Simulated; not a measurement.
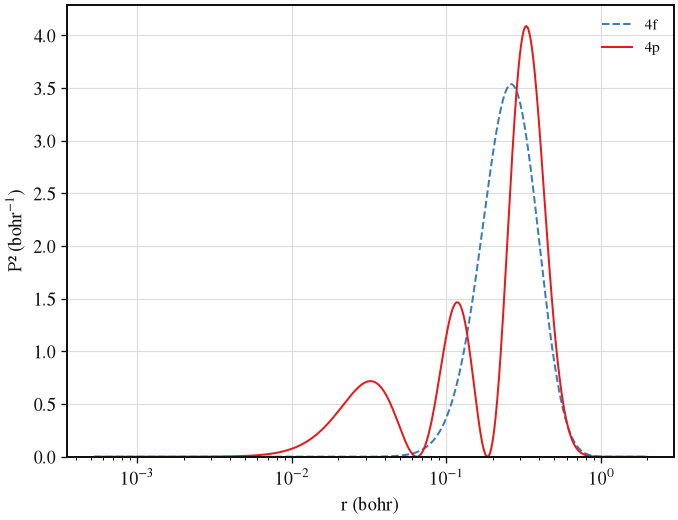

Am³³⁺ (Z = 95, 62 electrons); electrons: [Kr] 4d10 4f14 5s2. Theory: non-relativistic Kohn-Sham, LDA (Slater exchange, Perdew-Wang correlation), spin-polarised, spherical densities, point nucleus (computed with the in-house radial solver).

The plot shows the radial probability densities P² of 4f and 4p.

> Describe it and give its main numbers.

4f: outer maximum at 0.263 bohr, ⟨r⟩ = 0.317 bohr, 0 nodes, eigenvalue −1417 eV; 4p: outer maximum at 0.329 bohr, ⟨r⟩ = 0.344 bohr, 2 nodes, eigenvalue −2016 eV.

Cost: the run behind this took 0.32 s (wall time) on one thread (processor not recorded).
